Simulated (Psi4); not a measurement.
# Excited-state calculation, with input and output: As₂

The run: excited-state calculation of As₂, SMILES [As]#[As]. Method and program: TDA (B3LYP)/def2-TZVPD, RKS (Psi4 1.11).

The geometry comes from this level: GFN2-xTB.

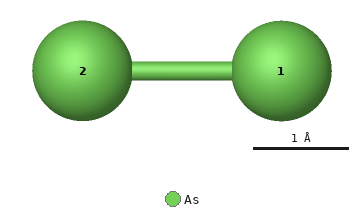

Figure 1. The structure as given in the input (ball-and-stick view, seen at a tilt; atoms are numbered from 1 in the order of the input). Bond lengths as drawn: As–As 2.09 Å.

The input (input.dat)
```python
memory 1600 mb

molecule mol {
  As     0.00000000     0.00000000     0.00000000
  As     0.00000000     0.00000000     3.95702981
  units au
  symmetry c1
}

set basis def2-TZVPD
set reference rks
set puream true
set scf_type pk
set dft_radial_points 99
set dft_spherical_points 590
set d_convergence 1e-10
set e_convergence 1e-10
set save_jk true

from psi4.driver.procrouting.response.scf_response import tdscf_excitations
energy_value, wavefunction = energy('b3lyp', return_wfn=True)
states = tdscf_excitations(wavefunction, states=4, tda=True)
```

Launch command:
```bash
psi4 -n 1 input.dat output.dat
```

Log
```
Psi4 1.11 release

   => Loading Basis Set <=

    Name: DEF2-TZVPD
    Role: ORBITAL
    Keyword: BASIS

         ---------------------------------------------------------
                                   SCF
                              RKS Reference
                        1 Threads,   1525 MiB Core
         ---------------------------------------------------------

  ==> Geometry <==

    Molecular point group: c1
    Full point group: D_inf_h

    Geometry (in Bohr), charge = 0, multiplicity = 1:

       Center              X                  Y                   Z               Mass
    ------------   -----------------  -----------------  -----------------  -----------------
         AS           0.000000000000     0.000000000000    -1.978514905000    74.921594570000
         AS           0.000000000000     0.000000000000     1.978514905000    74.921594570000

  Running in c1 symmetry.

  Rotational constants: A = ************  B =      0.10263  C =      0.10263 [cm^-1]
  Rotational constants: A = ************  B =   3076.80005  C =   3076.80005 [MHz]
  Nuclear repulsion =  275.206418017861722

  Charge       = 0
  Multiplicity = 1
  Electrons    = 66
  Nalpha       = 33
  Nbeta        = 33

  ==> Algorithm <==

  SCF Algorithm Type is PK.
  DIIS enabled.
  MOM disabled.
  Fractional occupation disabled.
  Guess Type is SAD.
  Energy threshold   = 1.00e-10
  Density threshold  = 1.00e-10
  Integral threshold = 1.00e-12

  ==> Primary Basis <==

  Basis Set: DEF2-TZVPD
    Blend: DEF2-TZVPD
    Number of shells: 36
    Number of basis functions: 108
    Number of Cartesian functions: 124
    Spherical Harmonics?: true
    Max angular momentum: 3

  ==> DFT Potential <==

   => LibXC <=

    Version 7.1.2

   => Composite Functional: B3LYP <=

    B3LYP Hyb-GGA Exchange-Correlation Functional

    Deriv               =              1
    GGA                 =           TRUE
    Meta                =          FALSE

    Exchange Hybrid     =           TRUE
    MP2 Hybrid          =          FALSE

   => Exchange Functionals <=

    0.0800   Slater exchange
    0.7200         Becke 88

   => Exact (HF) Exchange <=

    0.2000               HF

   => Correlation Functionals <=

    0.1900   Vosko, Wilk & Nusair (VWN5_RPA)
    0.8100   Lee, Yang & Parr

   => LibXC Density Thresholds  <==

    XC_HYB_GGA_XC_B3LYP:  1.00E-15

   => Molecular Quadrature <=

    Radial Scheme          =       TREUTLER
    Pruning Scheme         =           NONE
    Nuclear Scheme         =       TREUTLER

    Blocking Scheme        =         OCTREE
    BS radius alpha        =              1
    Pruning alpha          =              1
    Radial Points          =             99
    Spherical Points       =            590
    Total Points           =         109030
    Total Blocks           =            948
    Max Points             =            256
    Max Functions          =            103
    Weights Tolerance      =       1.00E-15

  ==> Integral Setup <==

  Using in-core PK algorithm.
   Calculation information:
      Number of atoms:                   2
      Number of AO shells:              36
      Number of primitives:             82
      Number of atomic orbitals:       124
      Number of basis functions:       108

      Integral cutoff                 1.00e-12
      Number of threads:                 1

  Performing in-core PK
  Using 34650882 doubles for integral storage.
  We computed 205785 shell quartets total.
  Whereas there are 222111 unique shell quartets.

  ==> DiskJK: Disk-Based J/K Matrices <==

    J tasked:                  Yes
    K tasked:                  Yes
    wK tasked:                  No
    Memory [MiB]:             1037
    Schwarz Cutoff:          1E-12

  Cached 33.3% of DFT collocation blocks in 0.092 [GiB].

  Minimum eigenvalue in the overlap matrix is 8.3904156972E-04.
  Reciprocal condition number of the overlap matrix is 1.7111339134E-04.
    Using symmetric orthogonalization.

  ==> Pre-Iterations <==

  SCF Guess: Superposition of Atomic Densities via on-the-fly atomic UHF (no occupation information).

   -------------------------
    Irrep   Nso     Nmo
   -------------------------
     A        108     108
   -------------------------
    Total     108     108
   -------------------------

  ==> Iterations <==

                        Total Energy        Delta E     RMS |[F,P]|

   @RKS iter SAD: -4465.49047865443481   -4.46549e+03   0.00000e+00
   @RKS iter   1: -4469.64481476897618   -4.15434e+00   3.51991e-02 DIIS/ADIIS
   @RKS iter   2: -4468.25268904708628    1.39213e+00   4.93929e-02 DIIS/ADIIS
   @RKS iter   3: -4471.84052184845405   -3.58783e+00   2.07504e-03 DIIS/ADIIS
   @RKS iter   4: -4471.84612823705265   -5.60639e-03   3.99531e-04 DIIS/ADIIS
   @RKS iter   5: -4471.84730377571032   -1.17554e-03   2.26647e-05 DIIS
   @RKS iter   6: -4471.84730621946164   -2.44375e-06   2.02934e-06 DIIS
   @RKS iter   7: -4471.84730623588621   -1.64246e-08   1.22108e-07 DIIS
   @RKS iter   8: -4471.84730623603173   -1.45519e-10   3.23548e-08 DIIS
   @RKS iter   9: -4471.84730623602991    1.81899e-12   7.90526e-10 DIIS
   @RKS iter  10: -4471.84730623603264   -2.72848e-12   8.37456e-11 DIIS
  Energy and wave function converged.

  ==> Post-Iterations <==

   Electrons on quadrature grid:
      Ntotal   =   66.0000011604 ; deviation = 1.160e-06

    Orbital Energies [Eh]
    ---------------------

    Doubly Occupied:

       1A   -425.873327     2A   -425.873318     3A    -53.855120
       4A    -53.855084     5A    -48.142941     6A    -48.142941
       7A    -48.142923     8A    -48.142923     9A    -48.141015
      10A    -48.140984    11A     -7.004731    12A     -7.004583
      13A     -5.062814    14A     -5.062814    15A     -5.062698
      16A     -5.062698    17A     -5.058620    18A     -5.057328
      19A     -1.655902    20A     -1.652222    21A     -1.652222
      22A     -1.651481    23A     -1.651481    24A     -1.651051
      25A     -1.651051    26A     -1.645398    27A     -1.645398
      28A     -1.641110    29A     -0.665092    30A     -0.481051
      31A     -0.279558    32A     -0.265710    33A     -0.265710

    Virtual:

      34A     -0.104249    35A     -0.104249    36A      0.015302
      37A      0.025122    38A      0.080525    39A      0.080525
      40A      0.103714    41A      0.106109    42A      0.131139
      43A      0.131139    44A      0.137803    45A      0.137803
      46A      0.161789    47A      0.161789    48A      0.196901
      49A      0.270547    50A      0.270547    51A      0.333382
      52A      0.344008    53A      0.344008    54A      0.375653
      55A      0.375653    56A      0.411857    57A      0.436508
      58A      0.436508    59A      0.473813    60A      0.473813
      61A      0.500833    62A      0.530887    63A      0.530887
      64A      0.609481    65A      0.636353    66A      0.910012
      67A      1.018795    68A      1.018795    69A      1.049803
      70A      1.061994    71A      1.061994    72A      1.154337
      73A      1.154337    74A      1.182321    75A      1.182321
      76A      1.228941    77A      1.228941    78A      1.239424
      79A      1.239424    80A      1.239527    81A      1.239527
      82A      1.334934    83A      1.334934    84A      1.386508
      85A      1.442111    86A      1.442111    87A      1.564582
      88A      1.761015    89A      1.761015    90A      1.785793
      91A      2.147242    92A      2.147242    93A      2.431565
      94A      2.441469    95A      2.441469    96A      3.041519
      97A      3.158106    98A      3.158107    99A      3.203429
     100A      3.203429   101A      3.224966   102A      3.224967
     103A      3.288552   104A      3.288552   105A      3.345886
     106A      3.458658   107A      5.630273   108A      6.424500

    Final Occupation by Irrep:
              A
    DOCC [    33 ]
    NA   [    33 ]
    NB   [    33 ]

  @RKS Final Energy: -4471.84730623603264

   => Energetics <=

    Nuclear Repulsion Energy =            275.2064180178617221
    One-Electron Energy =               -6778.0004408072500155
    Two-Electron Energy =                2164.5820398515170382
    DFT Exchange-Correlation Energy =    -133.6353232981607562
    Empirical Dispersion Energy =           0.0000000000000000
    VV10 Nonlocal Energy =                  0.0000000000000000
    Total Energy =                      -4471.8473062360326367

Computation Completed

Properties will be evaluated at   0.000000,   0.000000,   0.000000 [a0]

Properties computed using the SCF density matrix

 Multipole Moments:

 ------------------------------------------------------------------------------------
     Multipole            Electronic (a.u.)      Nuclear  (a.u.)        Total (a.u.)
 ------------------------------------------------------------------------------------

 L = 1.  Multiply by 2.5417464519 to convert [e a0] to [Debye]
 Dipole X            :          0.0000000            0.0000000            0.0000000
 Dipole Y            :         -0.0000000            0.0000000           -0.0000000
 Dipole Z            :          0.0000001            0.0000000            0.0000001
 Magnitude           :                                                    0.0000001

 ------------------------------------------------------------------------------------

	total time  =         12 seconds =       0.20 minutes

******************************************************************************************
**********                               WARNING                                **********
**********       The names of excited state variables changed between 1.5       **********
**********     and 1.6. For a quick solution, remove the symmetry specifier     **********
**********   from the variable name. For full details, see 'Notes on Psivars'   **********
**********                        in the documentation.                         **********
******************************************************************************************

         ---------------------------------------------------------
                         TDSCF excitation energies
         ---------------------------------------------------------

  ==> Options <==

     Residual threshold  : 1.0000e-04
     Initial guess       : denominators
     Reference           : RHF
     Solver type         : TDA (Davidson)

  ==> Requested Excitations <==

      4 singlet states with A symmetry

  ==> Seeking the lowest 4 singlet states with A symmetry

                         Generalized Davidson Solver

  ==> Options <==

    Max number of iterations        = 60
    Eigenvector tolerance           = 1.0000e-04
    Max number of expansion vectors = 800

  => Iterations <=
                           Max[D[value]]     Max[|R|]   # vectors
  DavidsonSolver iter   1:   1.44614e-01  6.36247e-02     16
  DavidsonSolver iter   2:   4.56089e-03  6.44354e-03     20
  DavidsonSolver iter   3:   4.03481e-05  5.66803e-04     24
  DavidsonSolver iter   4:   1.62818e-07  7.49811e-05     25      Converged

******************************************************************************************
**********                               WARNING                                **********
**********  Length-gauge rotatory strengths are **NOT** gauge-origin invariant  **********
******************************************************************************************

                                    Excitation Energy         Total Energy        Oscillator Strength             Rotatory Strength
     #   Sym: GS->ES (Trans)        au              eV              au          au (length)    au (velocity)    au (length)    au (velocity)
    ---- -------------------- --------------- --------------- --------------- --------------- --------------- --------------- ---------------
     1        A->A (1 A)       0.10965         2.98382        -4471.73765      0.0000          0.0000          0.0000         -0.0000
     2        A->A (1 A)       0.12311         3.34999        -4471.72420      0.0000          0.0000         -0.0000          0.0000
     3        A->A (1 A)       0.12311         3.34999        -4471.72420      0.0000          0.0000          0.0000         -0.0000
     4        A->A (1 A)       0.14001         3.80994        -4471.70729      0.0000          0.0000          0.0000         -0.0000

Contributing excitations
Only contributions with abs(coeff) > 1.00e-01 will be printed:

Excited State    1 (1 A):   0.10965 au   415.52 nm f = 0.0000
  Sums of squares: Xssq =  1.000000e+00
     32a  ->  35a    -0.704981 (49.700%)
     33a  ->  34a     0.704981 (49.700%)

Excited State    2 (1 A):   0.12311 au   370.10 nm f = 0.0000
  Sums of squares: Xssq =  1.000000e+00
     32a  ->  34a     0.701427 (49.200%)
     33a  ->  35a    -0.701427 (49.200%)

Excited State    3 (1 A):   0.12311 au   370.10 nm f = 0.0000
  Sums of squares: Xssq =  1.000000e+00
     32a  ->  35a     0.701427 (49.200%)
     33a  ->  34a     0.701427 (49.200%)

Excited State    4 (1 A):   0.14001 au   325.42 nm f = 0.0000
  Sums of squares: Xssq =  1.000000e+00
     31a  ->  35a     0.992711 (98.547%)

******************************************************************************************
**********                               WARNING                                **********
**********       The names of excited state variables changed between 1.5       **********
**********     and 1.6. For a quick solution, remove the symmetry specifier     **********
**********   from the variable name. For full details, see 'Notes on Psivars'   **********
**********                        in the documentation.                         **********
******************************************************************************************

    Psi4 run time: 0:00:26.13
```

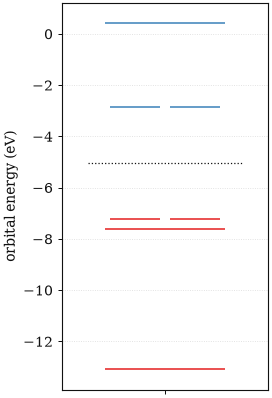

Figure 2. Orbital energies near the frontier; the dotted line parts filled from empty levels, and levels within 0.02 eV of each other stand side by side. Highest filled −7.23 eV, lowest empty −2.84 eV, 4.39 eV apart.

Summary

| quantity | value |
| --- | --- |
| outcome | converged |
| total energy | −4471.847306 hartree |
| basis functions | 108 |
| HOMO | −7.23 eV |
| LUMO | −2.84 eV |
| dipole moment | 0.00 D |
| lowest excitation | 2.98 eV |
| hardware | 1 thread of Intel Xeon (Sapphire Rapids), 16 GiB of memory available, shared host |
| wall time | 28 s |
| peak memory | 0.59 GiB |
